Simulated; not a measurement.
The calculation's input:

```
crystal:
  periodic: [false, false, false]
  atoms:
    - {symbol: Ni, position_ang: [0.007569, -0.000442, -0.293635]}
    - {symbol: H, position_ang: [1.137227, 0.005440, 0.714420]}
    - {symbol: C, position_ang: [0.003021, 1.789571, -0.373700]}
    - {symbol: O, position_ang: [-0.006652, 2.929818, -0.173648]}
    - {symbol: H, position_ang: [-1.174757, -0.003264, 0.652244]}
    - {symbol: C, position_ang: [0.016921, -1.790956, -0.365963]}
    - {symbol: O, position_ang: [0.016682, -2.930155, -0.159717]}
basis:
  gaussian: {orbitals: def2-TZVP, initial_orbitals: start.molden}
magnetization: {spin_polarized: true, initial_magnetization: 2}
hamiltonian: {xc: pbe0, dispersion: d4}
scf: {omitted_lower_state_checks: [starts]}
output: {orbitals: {seedname: orbitals}}
```

Run with:

```sh
dft run in.yaml --threads 2 --pin off --events-out ev --progress --plain --max-ram 4352MiB
```

Geometry: PBE-D4/def2-SVP.

All numbers below come from an electronic-structure code, UKS PBE0-D4/def2-TZVP.

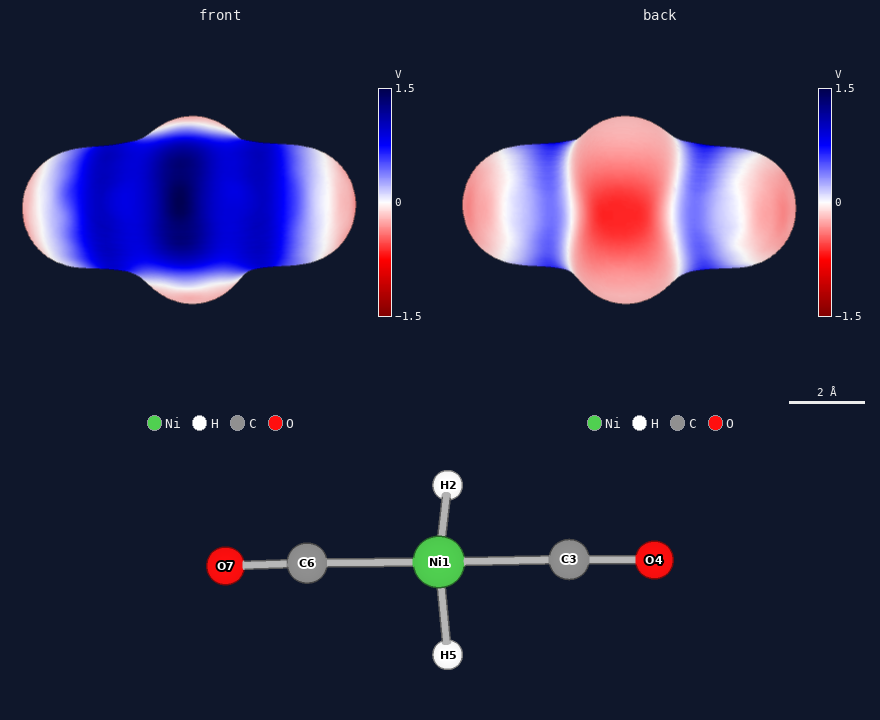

C₂H₂NiO₂ (trans-NiH2(CO)2) (triplet). The molecular electrostatic potential painted on the density surface at 0.002 e/bohr³, seen from the front and from behind; red is negative and blue positive. The bare structure is drawn below in the same view.

Where is the surface potential most negative and most positive?

Answer. The most negative region (about −0.6 V) lies over H5, the most positive (about +1.4 V) over Ni1.

Cost: the PBE0-D4/def2-TZVP single point behind this (7 atoms in its input) took 12 s (wall time) on 2 threads of Intel Xeon Platinum 8375C. The host was shared, so the time is rough. The program was a development build.
